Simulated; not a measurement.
# C2H8BN: atomisation energy, by script

How much energy holds C2H8BN together? Aim: an atomisation energy, for C2H8BN, run from a script. SMILES: BN(C)C.

Computed with an electronic-structure code, driven from Python. Level of theory: r2SCAN0/cc-pVDZ.

### 1 The structure

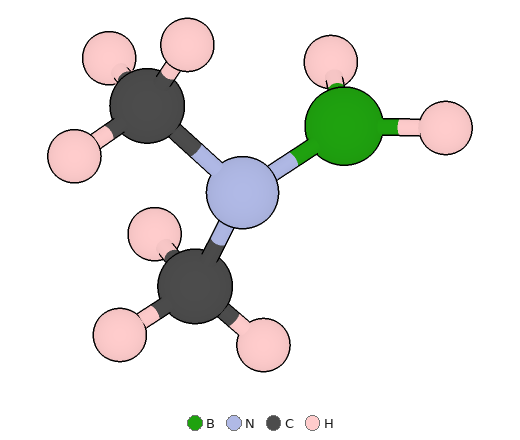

The starting structure, viewed from a chosen angle; boron green, nitrogen light blue, carbon dark grey, hydrogen pink.

The script holds or builds the structure itself.

### 2 The script

The input, tae_c2h8bn.py:

```python
"""Energy to split C2H8BN into its atoms."""

from collections import Counter

import dft

BASIS_SET = "cc-pVDZ"
FUNCTIONAL = "r2scan0"


def single_point(molecule, charge=0, unpaired=0):
    calc = molecule.calculation().basis(gaussian=BASIS_SET).functional(FUNCTIONAL)
    if charge:
        calc = calc.charge(charge)
    if unpaired:
        calc = calc.spin("collinear", total=unpaired)
    report = calc.run().report
    if report["published_state_doubts"]:
        print("  doubts:", report["published_state_doubts"])
    return report["free_energy_ev"]

GEOMETRY = """
B    -0.19320    1.47710   -0.08990
N     0.45450    0.18640    0.19980
C    -0.37320   -0.57900    1.15050
C     0.69870   -0.56400   -1.04690
H     0.30730    2.53310    0.12250
H    -1.32550    1.55470   -0.57670
H    -1.32540   -0.81690    0.76690
H    -0.41050    0.00260    2.10930
H     0.18180   -1.51540    1.45320
H    -0.35440   -0.81170   -1.49100
H     1.23810   -0.00380   -1.74570
H     1.17880   -1.51830   -0.81800
"""


def main() -> None:
    mol = dft.Crystal.molecule()
    for line in GEOMETRY.strip().splitlines():
        symbol, *xyz = line.split()
        mol = mol.atom(symbol, [float(v) for v in xyz])

    # unpaired electrons of the ground-state atoms
    unpaired = {"B": 1, "N": 3, "C": 2, "H": 1}
    counts = Counter(site.symbol for site in mol.cartesian_sites)
    atom_energy = {s: single_point(dft.Crystal.molecule().atom(s, (0, 0, 0)), 0, unpaired[s]) for s in counts}
    whole = single_point(mol, 0, 0)
    for s, e in atom_energy.items():
        print(f"{s:2s} x{counts[s]}  {e:14.5f} eV")
    print(f"C2H8BN: {whole:.5f} eV")
    split = sum(counts[s] * e for s, e in atom_energy.items()) - whole
    print(f"atomisation energy (no zero-point term): {split:.3f} eV, {split / sum(counts.values()):.3f} eV an atom")


if __name__ == "__main__":
    main()
```

### 3 The input behind the calls

The engine receives this input (first run):

```yaml
crystal:
  periodic: [false, false, false]
  atoms:
    - { symbol: B, position_ang: [0.0, 0.0, 0.0] }
basis:
  gaussian:
    orbitals: cc-pVDZ
hamiltonian:
  xc: r2scan0
magnetization:
  spin_polarized: true
  initial_magnetization: 1.0
```

### 4 Launch

Launch:

```console
> python tae_c2h8bn.py
```

Standard output:

```text
B  x1      -670.39476 eV
N  x1     -1484.89920 eV
C  x2     -1029.34840 eV
H  x8       -13.58463 eV
C2H8BN: -4366.60163 eV
atomisation energy (no zero-point term): 43.934 eV, 3.661 eV an atom
```

It took 6.5 s on 1 thread of Arm Neoverse V1, shared host; peak memory 0.24 GiB.

### 5 What changed from run to run

The engine's inputs for some of the other runs:

Run 2, against run 1:

```diff
@@ -4 +4 @@
-    - { symbol: B, position_ang: [0.0, 0.0, 0.0] }
+    - { symbol: "N", position_ang: [0.0, 0.0, 0.0] }
@@ -12 +12 @@
-  initial_magnetization: 1.0
+  initial_magnetization: 3.0
```

Run 4, against run 1:

```diff
@@ -4 +4 @@
-    - { symbol: B, position_ang: [0.0, 0.0, 0.0] }
+    - { symbol: H, position_ang: [0.0, 0.0, 0.0] }
```

Run 5, against run 1:

```diff
@@ -4 +4,12 @@
-    - { symbol: B, position_ang: [0.0, 0.0, 0.0] }
+    - { symbol: B, position_ang: [-0.1932, 1.4771, -0.0899] }
+    - { symbol: "N", position_ang: [0.4545, 0.1864, 0.1998] }
+    - { symbol: C, position_ang: [-0.3732, -0.579, 1.1505] }
+    - { symbol: C, position_ang: [0.6987, -0.564, -1.0469] }
+    - { symbol: H, position_ang: [0.3073, 2.5331, 0.1225] }
+    - { symbol: H, position_ang: [-1.3255, 1.5547, -0.5767] }
+    - { symbol: H, position_ang: [-1.3254, -0.8169, 0.7669] }
+    - { symbol: H, position_ang: [-0.4105, 0.0026, 2.1093] }
+    - { symbol: H, position_ang: [0.1818, -1.5154, 1.4532] }
+    - { symbol: H, position_ang: [-0.3544, -0.8117, -1.491] }
+    - { symbol: H, position_ang: [1.2381, -0.0038, -1.7457] }
+    - { symbol: H, position_ang: [1.1788, -1.5183, -0.818] }
@@ -10,3 +20,0 @@
-magnetization:
-  spin_polarized: true
-  initial_magnetization: 1.0
```

### 6 The runs side by side

From the records of these 5 runs:

| run | system | unpaired or total moment | energy (eV) | <S²> | SCF cycles | CPU time (s) |
| --- | --- | --- | --- | --- | --- | --- |
| 1 | B | 1 | -670.3948 | 0.76 | 17 | 0.48 |
| 2 | N | 3 | -1484.8992 | 3.75 | 10 | 0.42 |
| 3 | C | 2 | -1029.3484 | 2.00 | 11 | 0.42 |
| 4 | H | 1 | -13.5846 | 0.75 | 6 | 0.29 |
| 5 | C2H8BN | not set | -4366.6016 | 0.00 | 15 | 4.4 |

Totals carry meaning only in balanced differences at one level of theory.

### 7 What came out

```
                         quantity      value
atomisation energy, no zero point  43.934 eV
                    runs compared          5
```

Zero-point motion and spin-orbit terms of the atoms are left out, and both would lower it. 43.934 eV from the electronic energies, without the zero-point term. The geometry is a force-field or estimated start, not a minimum of this method, and the basis set is short of its limit. All parts are taken at fixed geometry, without zero-point energy.
